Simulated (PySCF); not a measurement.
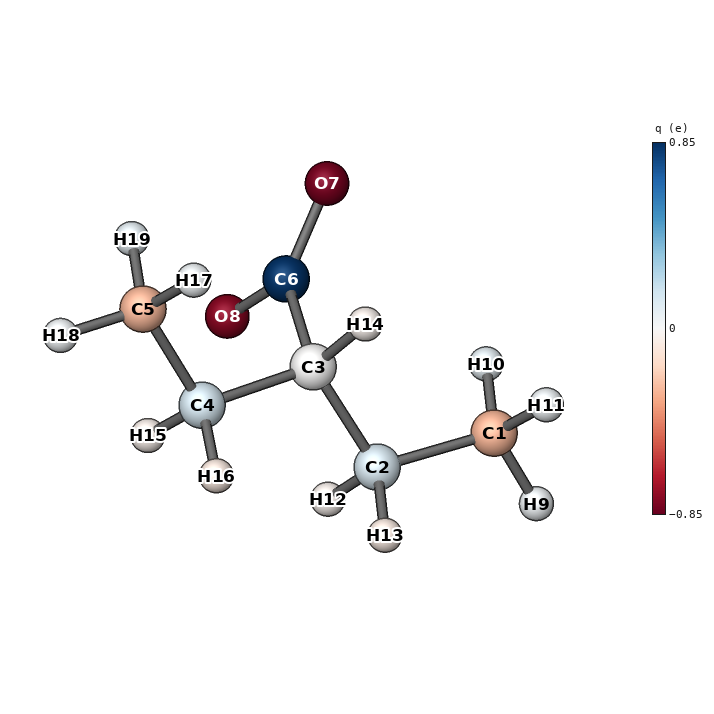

Atoms are coloured by their ESP-fitted charges. The species has charge −1 and is a spin singlet. Computed geometry: GFN2-xTB optimisation. No frequency run is at hand to confirm it as a minimum. Level of theory: PBE0/pcSseg-1, gas phase (PySCF 2.14.0).

**Which atom carries the highest charge (most positive or least negative)?**

C6 (0.84 e).

**And the lowest?**

O7 (−0.81 e).

List the ESP-fitted charges.

| atom | value (e) |
| --- | --- |
| C1 | −0.28 |
| C2 | 0.13 |
| C3 | 0.00 |
| C4 | 0.15 |
| C5 | −0.27 |
| C6 | 0.84 |
| O7 | −0.81 |
| O8 | −0.78 |
| H9 | 0.04 |
| H10 | 0.08 |
| H11 | 0.04 |
| H12 | −0.03 |
| H13 | −0.07 |
| H14 | −0.04 |
| H15 | −0.04 |
| H16 | −0.08 |
| H17 | 0.03 |
| H18 | 0.03 |
| H19 | 0.07 |

Run time: the PBE0/pcSseg-1 NMR shielding run behind this (19 atoms in its input) took 38 s on one thread of Intel Xeon Platinum 8488C, with a peak memory of 1 GiB. The host was shared with other jobs.
